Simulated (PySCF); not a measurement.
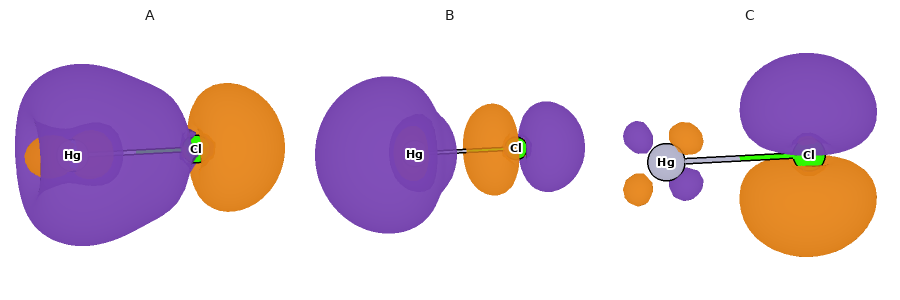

Figure. HgCl (charge +1). Three frontier orbitals, each drawn at the value that holds 80 % of its norm (orange and purple are the two phases), in no order; of a degenerate pair one member is drawn.

Core potentials replace the inner electrons of Hg.

Level of theory: PBE0/cc-pVDZ(-PP), non-relativistic Hamiltonian with scalar-relativistic core potentials where named, at a bond length of 2.256 Å (PySCF 2.14.0).

Name the orbitals and rank them from lowest to highest energy.

Answer. Orbital A: σ, occupied, −17.08 eV; shared between the atoms (Hg 50 %, Cl 50 %).
Orbital C: π, occupied, −15.12 eV; mainly on Cl (95 %).
Orbital B: σ, empty, −11.62 eV; mainly on Hg (70 %).
